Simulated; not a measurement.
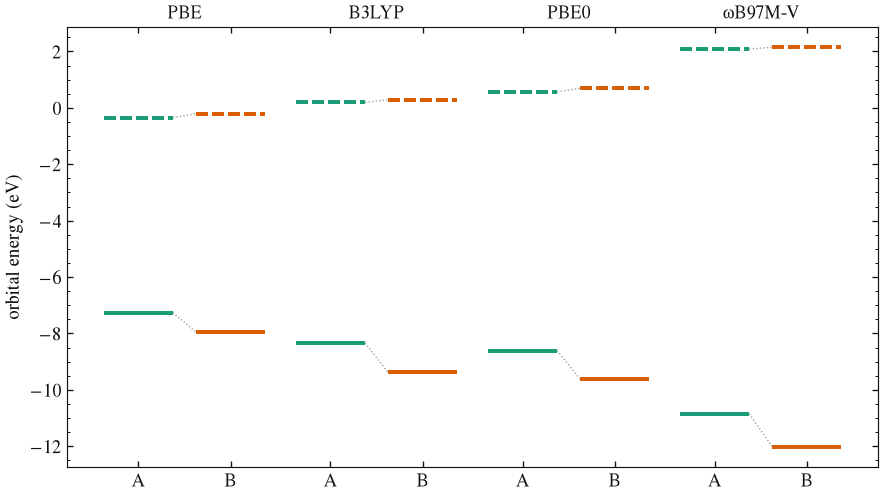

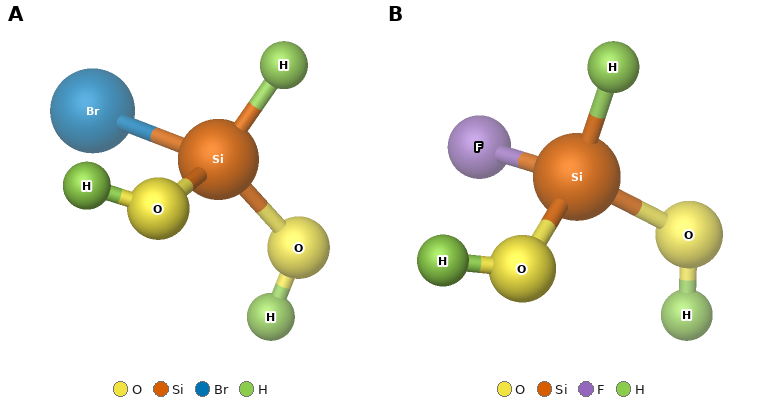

One change: A, SiH₃O₂Br (SMILES O[SiH](O)Br), becomes B, SiH₃O₂F (SMILES O[SiH](O)F). Br on Si is replaced by F. HOMO (solid) and LUMO (dashed) computed in def2-TZVPP at PBE0-D4/def2-TZVP geometries, both minima by their frequencies, gas phase. Empty levels above zero depend strongly on the basis.

**What does the change do to HOMO and LUMO?**

PBE: the HOMO falls by 0.69 eV, the LUMO rises by 0.14 eV, and the separation goes from 6.92 to 7.75 eV. B3LYP: the HOMO falls by 1.05 eV, the LUMO rises by 0.09 eV, and the separation goes from 8.53 to 9.67 eV. PBE0: the HOMO falls by 1.01 eV, the LUMO rises by 0.13 eV, and the separation goes from 9.18 to 10.32 eV. ωB97M-V: the HOMO falls by 1.17 eV, the LUMO rises by 0.07 eV, and the separation goes from 12.94 to 14.18 eV.

**Do the functionals agree on the effect?**

They agree on the direction for both levels; the HOMO shift lies between −1.17 and −0.69 eV and the LUMO shift between 0.07 and 0.14 eV, while the separations themselves differ by up to 6.4 eV between functionals.
